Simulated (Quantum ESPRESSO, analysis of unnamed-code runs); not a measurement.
# SiC (F-43m):H_C (+1), modes by finite differences (Quantum ESPRESSO)

Aim: the highest vibrational modes at H_C in SiC (F-43m), charge +1, from forces under small displacements. Model: a cell of 54 host atoms with 1 C taken out and 1 H put in.

Program: Quantum ESPRESSO 7.5. Level of theory: Quantum ESPRESSO plane-wave DFT, LDA, GBRV 1.5 LDA potentials; relaxation and finite-displacement force constants of a defect supercell. Results are calculated unless marked as measured.

## 1. Starting point

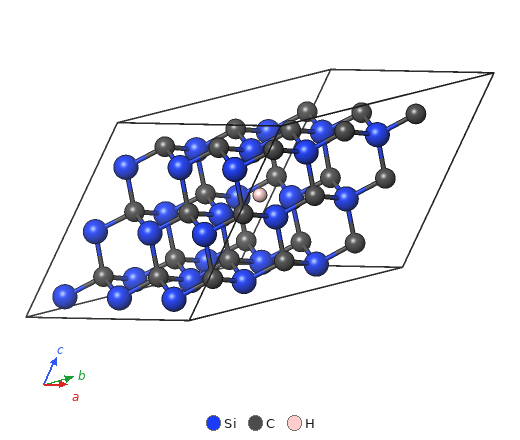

The cell as given, from a free direction (silicon blue, carbon dark grey, hydrogen pink).

The cell holds 54 atoms: 27 Si, 26 C and 1 H. Its edges and angles: a = 9.182 Å, b = 9.182 Å, c = 9.182 Å, α = 60.0°, β = 60.0°, γ = 60.0°. It derives from SiC. Nearest the centre at fractional (0.417, 0.417, 0.417): H28 at 0.01 Å, Si33 at 1.85 Å, Si29 at 1.86 Å, Si27 at 1.87 Å, Si45 at 1.87 Å, C34 at 3.03 Å, C16 at 3.04 Å, C26 at 3.06 Å. The cell carries charge +1.

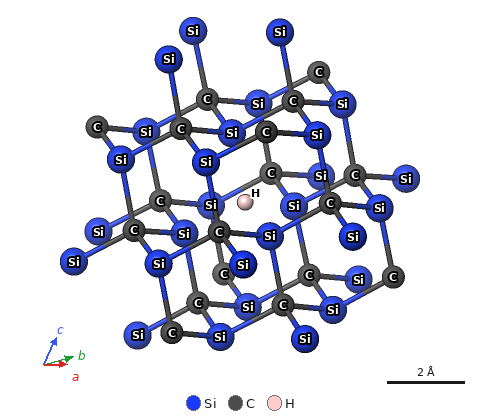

The atoms within 5 Å of the centre.

The host's cell was relaxed beforehand at this level; the supercell's shortest repeat is 9.2 Å, and it is sampled at the zone centre.

## 2. Relaxation

Harmonic modes want a structure without forces; the start is slightly displaced and has no symmetry.

File pw.in:

```
&CONTROL
  calculation = 'relax'
  prefix = 'pwscf'
  outdir = './tmp'
  pseudo_dir = './pseudo'
  tprnfor = .true.
  disk_io = 'low'
  nstep = 90
  forc_conv_thr = 0.00047
  etot_conv_thr = 0.0001
/
&SYSTEM
  ibrav = 0
  nat = 54
  ntyp = 3
  ecutwfc = 45
  ecutrho = 360
  nbnd = 114
  occupations = 'smearing'
  smearing = 'fd'
  degauss = 0.00073499
  tot_charge = 1
  nosym = .true.
/
&ELECTRONS
  conv_thr = 5d-08
  electron_maxstep = 100
  mixing_beta = 0.5
/
&IONS
  ion_dynamics = 'bfgs'
/
ATOMIC_SPECIES
Si    28.0850 si_lda_v1.uspp.F.UPF
C     12.0110 c_lda_v1.2.uspp.F.UPF
H      1.0080 h_lda_v1.4.uspp.F.UPF
CELL_PARAMETERS angstrom
   0.0000000000    6.4926495707    6.4926495707
   6.4926495707    0.0000000000    6.4926495707
   6.4926495707    6.4926495707    0.0000000000
ATOMIC_POSITIONS crystal
Si     0.0000270046   -0.0006603466    0.0006631887
C      0.0826913857    0.0816842751    0.0829248529
Si     0.0009101043   -0.0020472514    0.3355195348
C      0.0850281776    0.0824630069    0.4161035069
Si    -0.0012303923    0.0011628116    0.6657473941
C      0.0804487635    0.0851606713    0.7497790244
Si    -0.0014208953    0.3304992592   -0.0015583300
C      0.0824541572    0.4181725462    0.0812843217
Si    -0.0033042463    0.3308230973    0.3362057121
C      0.0840304689    0.4162313094    0.4158574791
Si     0.0000853235    0.3309873324    0.6654775874
C      0.0845603376    0.4135740111    0.7512239950
Si     0.0003850252    0.6649333466    0.0016581851
C      0.0836636467    0.7498170420    0.0832582258
Si     0.0030727280    0.6667332351    0.3304365125
C      0.0862511114    0.7473579661    0.4157343246
Si     0.0039323083    0.6644954107    0.6673559305
C      0.0854709368    0.7491947253    0.7480345517
Si     0.3342634333   -0.0010837752    0.0006476310
C      0.4167771140    0.0816619002    0.0865463118
Si     0.3327105008    0.0009168614    0.3328857841
C      0.4171422394    0.0824044881    0.4148527306
Si     0.3320891537   -0.0018135731    0.6705566583
C      0.4160303232    0.0793665796    0.7521308876
Si     0.3352080278    0.3343627267   -0.0020994569
C      0.4150665573    0.4174152533    0.0841774799
Si     0.3348878218    0.3307899767    0.3352986623
H      0.4172852497    0.4157690671    0.4168626719
Si     0.3322610003    0.3343790483    0.6651651650
C      0.4192805427    0.4155616242    0.7500802346
Si     0.3337407037    0.6654740940    0.0011367936
C      0.4161189586    0.7518954992    0.0838685668
Si     0.3332748470    0.6628248868    0.3341927563
C      0.4176265111    0.7469610484    0.4150033878
Si     0.3347760964    0.6633023695    0.6704099758
C      0.4181941950    0.7496114827    0.7489470174
Si     0.6674440134    0.0008455568   -0.0012531086
C      0.7481139078    0.0850364926    0.0828313192
Si     0.6657079683    0.0015590059    0.3318558508
C      0.7523366067    0.0814420285    0.4165758305
Si     0.6657437638    0.0006488780    0.6662241139
C      0.7514198887    0.0827517152    0.7459662151
Si     0.6680864404    0.3278795444    0.0005361501
C      0.7490490272    0.4194173464    0.0823309502
Si     0.6661830767    0.3367028378    0.3302663661
C      0.7479421787    0.4180916579    0.4185724586
Si     0.6669939230    0.3355441474    0.6640865112
C      0.7496516119    0.4151822982    0.7502301226
Si     0.6673660159    0.6688715308   -0.0036512839
C      0.7513091733    0.7487216106    0.0842557335
Si     0.6664442851    0.6655947437    0.3328009724
C      0.7492108603    0.7500962291    0.4165888255
Si     0.6692377892    0.6679169214    0.6622314841
C      0.7499474010    0.7508319257    0.7476173210
K_POINTS gamma
```

Launch:

```sh
$ OMP_NUM_THREADS=1 mpirun -n 4 pw.x -in pw.in > pw.out
```

The program printed:

```text
[shortened: banners, details of potentials and solvers, and blank lines are left out]
     gamma-point specific algorithms are used
     bravais-lattice index     =            0
     lattice parameter (alat)  =      17.3515  a.u.
     unit-cell volume          =    3693.9625 (a.u.)^3
     number of atoms/cell      =           54
     number of atomic types    =            3
     number of electrons       =       212.00
     number of Kohn-Sham states=          114
     kinetic-energy cutoff     =      45.0000  Ry
     charge density cutoff     =     360.0000  Ry
     scf convergence threshold =      5.0E-08
     mixing beta               =       0.5000
     number of iterations used =            8  plain     mixing
     energy convergence thresh.=      1.0E-04
     force convergence thresh. =      4.7E-04
     Exchange-correlation=  SLA  PZ   NOGX NOGC
                           (   1   1   0   0   0   0   0)
     nstep                     =           90
     crystal axes: (cart. coord. in units of alat)
               a(1) = (   0.000000   0.707107   0.707107 )
               a(2) = (   0.707107   0.000000   0.707107 )
               a(3) = (   0.707107   0.707107   0.000000 )
     PseudoPot. # 1 for Si read from file:
     si_lda_v1.uspp.F.UPF
     Pseudo is Ultrasoft + core correction, Zval =  4.0
[...]
PseudoPot. # 2 for C  read from file:
     c_lda_v1.2.uspp.F.UPF
     Pseudo is Ultrasoft + core correction, Zval =  4.0
     PseudoPot. # 3 for H  read from file:
     h_lda_v1.4.uspp.F.UPF
     Pseudo is Ultrasoft, Zval =  1.0
     atomic species   valence    mass     pseudopotential
     Si                4.00    28.08500     Si( 1.00)
     C                 4.00    12.01100     C ( 1.00)
     H                 1.00     1.00800     H ( 1.00)
     No symmetry found
     site n.     atom                  positions (alat units)
         1        Si     tau(   1) = (   0.0000020   0.0004880  -0.0004478  )
         2        C      tau(   2) = (   0.1163962   0.1171084   0.1162311  )
         3        Si     tau(   3) = (   0.2358005   0.2378917  -0.0008041  )
         4        C      tau(   4) = (   0.3525398   0.3543536   0.1184342  )
[...]
number of k points=     1  Fermi-Dirac smearing, width (Ry)=  0.0007
                       cart. coord. in units 2pi/alat
        k(    1) = (   0.0000000   0.0000000   0.0000000), wk =   2.0000000
     Dense  grid:   212896 G-vectors     FFT dimensions: ( 108, 108, 108)
     Smooth grid:    75271 G-vectors     FFT dimensions: (  75,  75,  75)
     starting charge     212.9828, renormalised to     212.0000
     Self-consistent Calculation
     iteration #  1     ecut=    45.00 Ry     beta= 0.50
     total energy              =    -557.90723964 Ry
     estimated scf accuracy    <      14.02032198 Ry
     iteration #  2     ecut=    45.00 Ry     beta= 0.50
     total energy              =    -560.95212741 Ry
     estimated scf accuracy    <       1.65039192 Ry
     iteration #  3     ecut=    45.00 Ry     beta= 0.50
     total energy              =    -561.24030917 Ry
     estimated scf accuracy    <       1.17116152 Ry
[...]
estimated scf accuracy    <       0.03453930 Ry
[... 658 further cycles ...]
     iteration #  4     ecut=    45.00 Ry     beta= 0.50
     total energy              =    -561.62972012 Ry
     estimated scf accuracy    <       0.00000003 Ry
     iteration #  5     ecut=    45.00 Ry     beta= 0.50
     total energy              =    -561.62972013 Ry
     estimated scf accuracy    <          4.8E-09 Ry
     iteration #  6     ecut=    45.00 Ry     beta= 0.50
     End of self-consistent calculation
          k = 0.0000 0.0000 0.0000 (  9442 PWs)   bands (ev):
    -6.0239  -4.0638  -4.0103  -4.0047  -3.9324  -3.9223  -3.9199  -3.8787
    -3.6175  -3.2838  -3.2485  -3.1975  -3.1959  -3.1858  -2.6944  -1.3532
    -1.3287  -1.2768  -1.2721  -1.2467  -1.2385  -1.2170  -1.2146  -1.1563
    -1.1442  -1.1332   1.0505   2.0095   2.3015   2.3074   2.3088   2.3120
[...]
the Fermi energy is     9.9828 ev
!    total energy              =    -561.62972013 Ry
     estimated scf accuracy    <          3.9E-10 Ry
     smearing contrib. (-TS)   =      -0.00000000 Ry
     internal energy E=F+TS    =    -561.62972013 Ry
     The total energy is F=E-TS. E is the sum of the following terms:
     one-electron contribution =     139.97088801 Ry
     hartree contribution      =      66.71714947 Ry
     xc contribution           =    -216.22244627 Ry
     ewald contribution        =    -552.09531133 Ry
     convergence has been achieved in   6 iterations
     Forces acting on atoms (cartesian axes, Ry/au):
     atom    1 type  1   force =     0.00016341    0.00028777    0.00005942
     atom    2 type  2   force =     0.00019993   -0.00001680    0.00008201
     atom    3 type  1   force =     0.00009431    0.00024338   -0.00023472
     atom    4 type  2   force =     0.00004595    0.00015354   -0.00010098
[...]
Total force =     0.002339     Total SCF correction =     0.000040
     Energy error            =      1.5E-05 Ry
     Gradient error          =      6.2E-04 Ry/Bohr
     number of scf cycles    =  72
     number of bfgs steps    =  70
     energy             old  =    -561.6297054453 Ry
     energy             new  =    -561.6297201274 Ry
     CASE: energy            _new < energy            _old
     new trust radius        =       0.0086233481 bohr
     new conv_thr            =       0.0000000005 Ry
ATOMIC_POSITIONS (crystal)
Si               0.0041263430        0.0032617386       -0.0049471222
C                0.0870665395        0.0861175993        0.0799661006
Si               0.0045509649        0.0036672299        0.3288389524
C                0.0870469477        0.0861895639        0.4127486007
[...]
Self-consistent Calculation
     iteration #  1     ecut=    45.00 Ry     beta= 0.50
     total energy              =    -561.62973281 Ry
     estimated scf accuracy    <       0.00001935 Ry
     iteration #  2     ecut=    45.00 Ry     beta= 0.50
     total energy              =    -561.62973426 Ry
     estimated scf accuracy    <       0.00000299 Ry
     iteration #  3     ecut=    45.00 Ry     beta= 0.50
     total energy              =    -561.62973478 Ry
     estimated scf accuracy    <       0.00000110 Ry
[...]
estimated scf accuracy    <       0.00000005 Ry
     iteration #  5     ecut=    45.00 Ry     beta= 0.50
     total energy              =    -561.62973497 Ry
     estimated scf accuracy    <       0.00000001 Ry
     iteration #  6     ecut=    45.00 Ry     beta= 0.50
     total energy              =    -561.62973497 Ry
     estimated scf accuracy    <          9.1E-10 Ry
     iteration #  7     ecut=    45.00 Ry     beta= 0.50
     End of self-consistent calculation
          k = 0.0000 0.0000 0.0000 (  9442 PWs)   bands (ev):
    -6.0240  -4.0640  -4.0099  -4.0047  -3.9335  -3.9230  -3.9198  -3.8787
    -3.6174  -3.2844  -3.2485  -3.1974  -3.1961  -3.1855  -2.6942  -1.3536
    -1.3297  -1.2771  -1.2717  -1.2469  -1.2384  -1.2167  -1.2155  -1.1562
    -1.1437  -1.1328   1.0523   2.0074   2.3011   2.3067   2.3085   2.3118
[...]
the Fermi energy is     9.9829 ev
!    total energy              =    -561.62973497 Ry
     estimated scf accuracy    <          1.2E-10 Ry
     smearing contrib. (-TS)   =      -0.00000000 Ry
     internal energy E=F+TS    =    -561.62973497 Ry
     The total energy is F=E-TS. E is the sum of the following terms:
     one-electron contribution =     139.95718473 Ry
     hartree contribution      =      66.72357722 Ry
     xc contribution           =    -216.22203257 Ry
     ewald contribution        =    -552.08846435 Ry
     convergence has been achieved in   7 iterations
     Forces acting on atoms (cartesian axes, Ry/au):
     atom    1 type  1   force =    -0.00003437    0.00004964   -0.00008534
     atom    2 type  2   force =    -0.00006422   -0.00023120    0.00003008
     atom    3 type  1   force =    -0.00000964    0.00002031   -0.00006879
     atom    4 type  2   force =     0.00000514    0.00010017    0.00002578
[...]
Total force =     0.001929     Total SCF correction =     0.000018
     Energy error            =      1.5E-05 Ry
     Gradient error          =      4.5E-04 Ry/Bohr
     bfgs converged in  73 scf cycles and  71 bfgs steps
     (criteria: energy <  1.0E-04 Ry, force <  4.7E-04 Ry/Bohr)
     End of BFGS Geometry Optimization
     Final energy             =    -561.6297349681 Ry
Begin final coordinates
ATOMIC_POSITIONS (crystal)
Si               0.0041263430        0.0032617386       -0.0049471222
C                0.0870665395        0.0861175993        0.0799661006
Si               0.0045509649        0.0036672299        0.3288389524
C                0.0870469477        0.0861895639        0.4127486007
[...]
End final coordinates
   JOB DONE.
```

Elapsed: 20 min, on 4 MPI ranks of Arm Neoverse V1, shared host; peak memory 1.3 GiB.

The steps of the relaxation (22 of 73):

| step | energy less that of the first step (eV) |
| --- | --- |
| 0 | 0.0000 |
| 3 | -1.0884 |
| 7 | -1.4434 |
| 10 | -1.5164 |
| 14 | -1.6017 |
| 17 | -1.6133 |
| 21 | -1.6321 |
| 24 | -1.6480 |
| 27 | -1.7395 |
| 31 | -2.0184 |
| 34 | -2.4641 |
| 38 | -2.7425 |
| 41 | -2.8555 |
| 45 | -2.9687 |
| 48 | -3.0152 |
| 51 | -3.0234 |
| 55 | -3.0320 |
| 58 | -3.0591 |
| 62 | -3.0753 |
| 65 | -3.0792 |
| 69 | -3.0815 |
| 72 | -3.0821 |

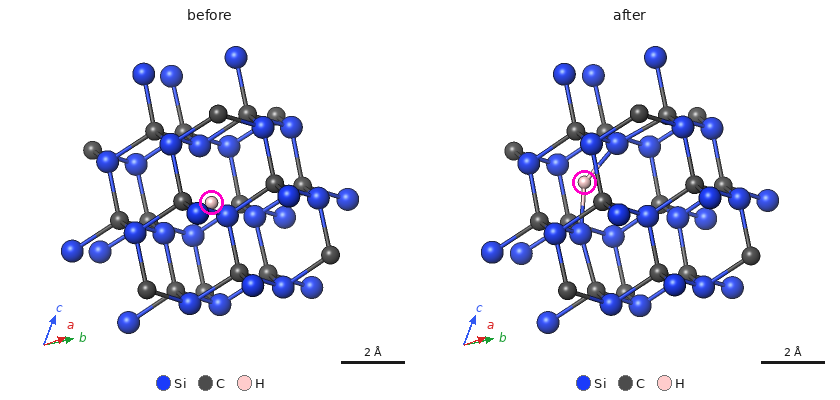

Before and after: the atoms that start within 5 Å of the centre. H28, which moves most, is ringed if it is among them.

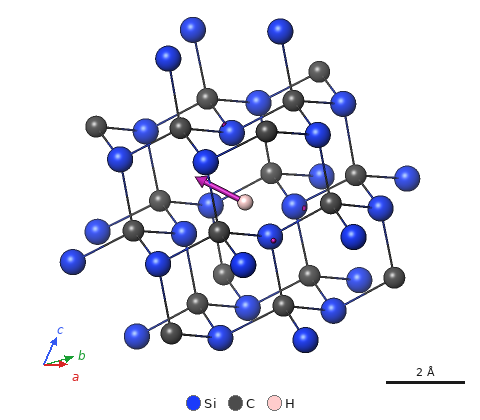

Displacements in the relaxation near the centre, scaled; the longest in the cell stands for 1.70 Å.

The atoms that moved most (Å):

| atom | dx | dy | dz | length |
| --- | --- | --- | --- | --- |
| H28 | -0.001 | -0.005 | -1.697 | 1.697 |
| Si33 | 0.060 | -0.052 | 0.096 | 0.125 |
| Si29 | 0.020 | 0.040 | -0.094 | 0.104 |
| Si45 | -0.054 | 0.069 | 0.051 | 0.102 |
| Si27 | -0.024 | -0.044 | -0.084 | 0.098 |
| C12 | 0.063 | -0.029 | 0.043 | 0.082 |
| Si7 | 0.043 | 0.032 | 0.059 | 0.080 |
| C24 | -0.007 | 0.047 | 0.061 | 0.077 |

First to last step the energy falls by 3.082 eV; the largest move, 1.70 Å, is that of H28.

## 3. Displaced atoms

Forces at +u and −u give one row of force constants by a central difference; the threshold is tighter, since small differences of forces are read.

5 atoms, the light atom and those nearest to it (Si11, Si23, Si27, H28 and Si29) are moved by ±0.015 Å along x, y and z, one at a time: 30 runs. The first:

File pw.in:

```
&CONTROL
  calculation = 'scf'
  prefix = 'pwscf'
  outdir = './tmp'
  pseudo_dir = './pseudo'
  tprnfor = .true.
  disk_io = 'low'
/
&SYSTEM
  ibrav = 0
  nat = 54
  ntyp = 3
  ecutwfc = 45
  ecutrho = 360
  nbnd = 114
  occupations = 'smearing'
  smearing = 'fd'
  degauss = 0.00073499
  tot_charge = 1
  nosym = .true.
/
&ELECTRONS
  conv_thr = 1d-09
  electron_maxstep = 100
  mixing_beta = 0.5
  startingpot = 'file'
  startingwfc = 'file'
/
ATOMIC_SPECIES
Si    28.0850 si_lda_v1.uspp.F.UPF
C     12.0110 c_lda_v1.2.uspp.F.UPF
H      1.0080 h_lda_v1.4.uspp.F.UPF
CELL_PARAMETERS angstrom
   0.0000000000    6.4926495707    6.4926495707
   6.4926495707    0.0000000000    6.4926495707
   6.4926495707    6.4926495707    0.0000000000
ATOMIC_POSITIONS crystal
Si     0.0041263430    0.0032617386   -0.0049471222
C      0.0870665395    0.0861175993    0.0799661006
[... 24 atom lines left out ...]
Si     0.3268006107    0.3259227382    0.3365323673
H      0.2862503549    0.2853935006    0.5471590885
Si     0.3265513988    0.3256525448    0.6770154029
C      0.4188769740    0.4179720556    0.7451010155
[... 2 atom lines left out ...]
Si     0.3320368412    0.6788356033    0.3274357518
[... 11 atom lines left out ...]
Si     0.6796799785    0.3311338002    0.3274561053
[... 8 atom lines left out ...]
C      0.7528264097    0.7519724176    0.7474967557
K_POINTS gamma
```

The program printed:

```text
[shortened: banners, details of potentials and solvers, and blank lines are left out]
[banner, memory and clock lines left out]
     gamma-point specific algorithms are used
     bravais-lattice index     =            0
     lattice parameter (alat)  =      17.3515  a.u.
     unit-cell volume          =    3693.9625 (a.u.)^3
     number of atoms/cell      =           54
     number of atomic types    =            3
     number of electrons       =       212.00
     number of Kohn-Sham states=          114
     kinetic-energy cutoff     =      45.0000  Ry
     charge density cutoff     =     360.0000  Ry
     scf convergence threshold =      1.0E-09
     mixing beta               =       0.5000
     number of iterations used =            8  plain     mixing
     Exchange-correlation=  SLA  PZ   NOGX NOGC
                           (   1   1   0   0   0   0   0)
     crystal axes: (cart. coord. in units of alat)
               a(1) = (   0.000000   0.707107   0.707107 )
[...]
The initial density is read from file :
     ./tmp/pwscf.save/charge-density
     Self-consistent Calculation
     iteration #  1     ecut=    45.00 Ry     beta= 0.50
     total energy              =    -561.62868467 Ry
     estimated scf accuracy    <       0.00245636 Ry
     iteration #  2     ecut=    45.00 Ry     beta= 0.50
[...]
total energy              =    -561.62951980 Ry
     estimated scf accuracy    <          2.4E-09 Ry
     iteration #  9     ecut=    45.00 Ry     beta= 0.50
[...]
k = 0.0000 0.0000 0.0000 (  9442 PWs)   bands (ev):
    -6.0237  -4.0577  -4.0132  -4.0032  -3.9344  -3.9234  -3.9231  -3.8786
[...]
the Fermi energy is     9.9832 ev
!    total energy              =    -561.62951980 Ry
     estimated scf accuracy    <          4.7E-10 Ry
[...]
convergence has been achieved in   9 iterations
     Forces acting on atoms (cartesian axes, Ry/au):
     atom    1 type  1   force =    -0.00097190   -0.00005183    0.00011528
[...]
Total force =     0.017252     Total SCF correction =     0.000035
```

Run time: 16 s. Hardware: 4 MPI ranks; peak memory 0.55 GiB; 63 s of CPU time.

Force on H28 when it is itself moved (eV/Å):

| move | Fx | Fy | Fz |
| --- | --- | --- | --- |
| −x | 0.1326 | 0.0601 | -0.0087 |
| +x | -0.1252 | -0.0501 | -0.0084 |
| −y | 0.0588 | 0.1339 | -0.0087 |
| +y | -0.0514 | -0.1239 | -0.0084 |
| −z | 0.0035 | 0.0049 | 0.0233 |
| +z | 0.0039 | 0.0051 | -0.0388 |

The 30 runs took 7.9 min together.

## 4. The modes

The force constants among the moved atoms are symmetrised, corrected on the diagonal by the sum over all atoms, weighted by the masses and diagonalised.

Frequencies (cm⁻¹): 297, 359, 411, 442, 443, 478, 482, 483, 505, 532, 540, 546, 801, 1153, 1822.

The highest, neighbours within 1.3 cm⁻¹ together:

| mode (cm⁻¹) | modes | mostly on | share |
| --- | --- | --- | --- |
| 1822 | 1 | H28 | 1.00 |
| 1153 | 1 | H28 | 1.00 |
| 801 | 1 | H28 | 0.80 |
| 546 | 1 | 4 Si atoms | 1.00 |
| 540 | 1 | 2 Si atoms | 0.97 |
| 532 | 1 | 4 Si atoms | 1.00 |
| 505 | 1 | 2 Si atoms | 0.98 |
| 482 | 2 | 4 Si atoms | 1.00 |

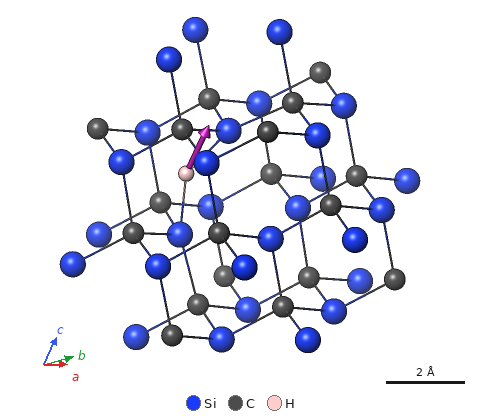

Displacements in the mode at 1822 cm⁻¹; arrows are exaggerated.

With one mass changed (modes that lie mostly on that atom and can be followed):

| atom | new mass (u) | mode (cm⁻¹) | with the new mass (cm⁻¹) | old over new |
| --- | --- | --- | --- | --- |
| H28 | 2.014 | 1822 | 1291 | 1.411 |
| H28 | 2.014 | 1153 | 816 | 1.412 |
| H28 | 2.014 | 801 | 641 | 1.250 |

## 5. Outcome

```yaml
atoms_displaced: 5
highest_modes: 1822, 1153, 801, 546 cm⁻¹
highest_mode_lies_on: H28, share 1.00
```

What this shows: The highest mode lies at 1822 cm⁻¹, with a share of 1.00 on H28. In the relaxed cell the nearest neighbours of H28 are Si29 at 1.65 Å, Si27 at 1.65 Å and Si11 at 2.14 Å. A mass of 2.01 u on H28 moves the 1822 cm⁻¹ mode to 1291 cm⁻¹, a ratio of 1.411 against 1.414 for the atom alone on a fixed wall. The host's spectrum isn't part of this session; modes inside it are discrete here only because the other atoms are held. The runs told in this session's steps took 28 min of wall time together, on 4 MPI ranks. Limits: harmonic modes at zero temperature, one cell at the zone centre, and LDA's own bond lengths, which move frequencies by a few per cent; hydrogen in a bridge or a short hydrogen bond is strongly anharmonic, and modes on the outer displaced atoms depend on the cut.

[Logs are printed without paths, hosts, clocks, repeated set-up lines and the standing remarks that a program may print on its own settings, such as how far it seeks lower states.]

[Hosts, paths, dates, database ids (printed as entryN), source tags and the programs' standing remarks are cut or masked in the printed files.]
